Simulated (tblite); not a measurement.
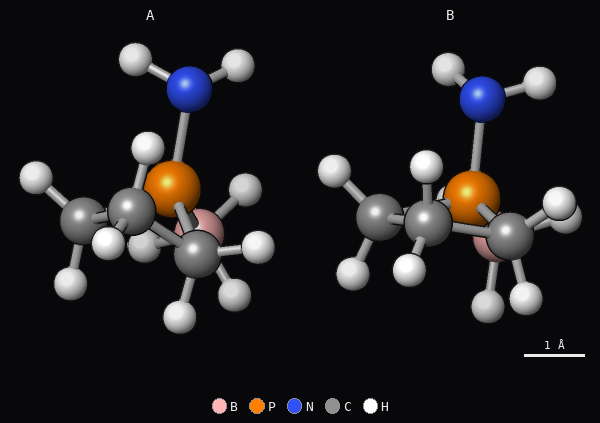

Two geometries of C₃H₁₁BNP, drawn at one scale. One is the start of a relaxation, the other its converged end. Style: ball-and-stick. Shown from a free direction.

The calculation used tblite 0.8.0, GFN2-xTB geometry optimisation, gas phase. 

**Which geometry has the lower energy?**

Structure B is the relaxed one. The largest moves after the best rigid fit, 0.88 Å, are those of H atoms. By element the largest moves are H 0.88 Å, C 0.40 Å, N 0.23 Å, B 0.22 Å, P 0.19 Å. Near-neighbour distances that change, for instance: C–P 1.789 → 1.859 Å, B–P 1.866 → 1.929 Å, C–P 1.818 → 1.858 Å, H–N 1.055 → 1.017 Å. Bond angles that change, for instance: N–P–C 116.3° → 100.0°, B–P–C 112.1° → 128.0°, C–C–C 85.4° → 97.4°. Among other motions, torsion angles change about N–P by about 30°, C–C by about 25°, C–C by about 25°. After 100 geometry steps the energy has fallen by 1.604 eV.
